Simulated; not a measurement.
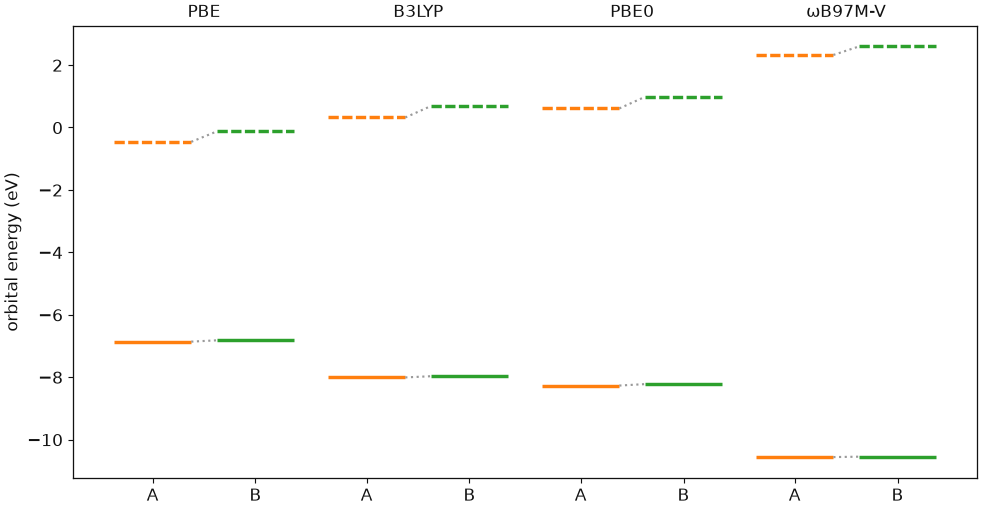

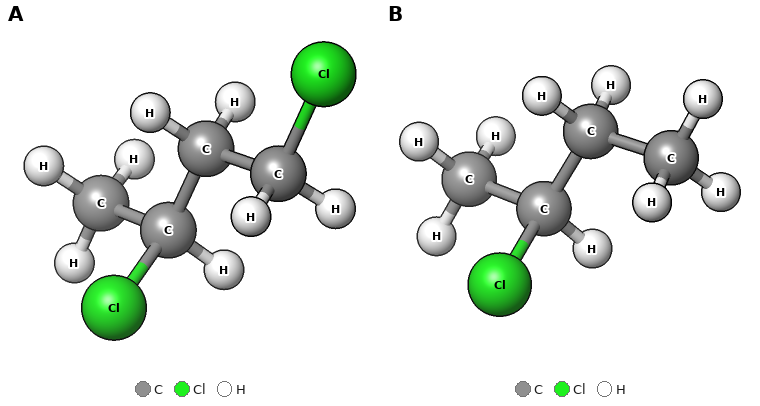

One change: A, C₄H₈Cl₂ (SMILES C[C@H](Cl)CCCl), becomes B, C₄H₉Cl (SMILES CC[C@H](C)Cl). Cl on C is replaced by H. HOMO (solid) and LUMO (dashed) computed in def2-TZVPP at PBE0-D4/def2-TZVP geometries, both minima by their frequencies, gas phase. Empty levels above zero depend strongly on the basis.

Q: What does the change do to HOMO and LUMO?

A: PBE: the HOMO rises by 0.04 eV, the LUMO rises by 0.34 eV, and the separation goes from 6.40 to 6.70 eV. B3LYP: the HOMO rises by 0.04 eV, the LUMO rises by 0.37 eV, and the separation goes from 8.33 to 8.66 eV. PBE0: the HOMO rises by 0.05 eV, the LUMO rises by 0.37 eV, and the separation goes from 8.88 to 9.21 eV. ωB97M-V: the HOMO hardly moves, the LUMO rises by 0.27 eV, and the separation goes from 12.88 to 13.15 eV.

Q: Do the functionals agree on the effect?

A: They agree on the direction for both levels; the HOMO shift lies between 0.01 and 0.05 eV and the LUMO shift between 0.27 and 0.37 eV, while the separations themselves differ by up to 6.5 eV between functionals.

Note: one conformer of each flexible molecule.
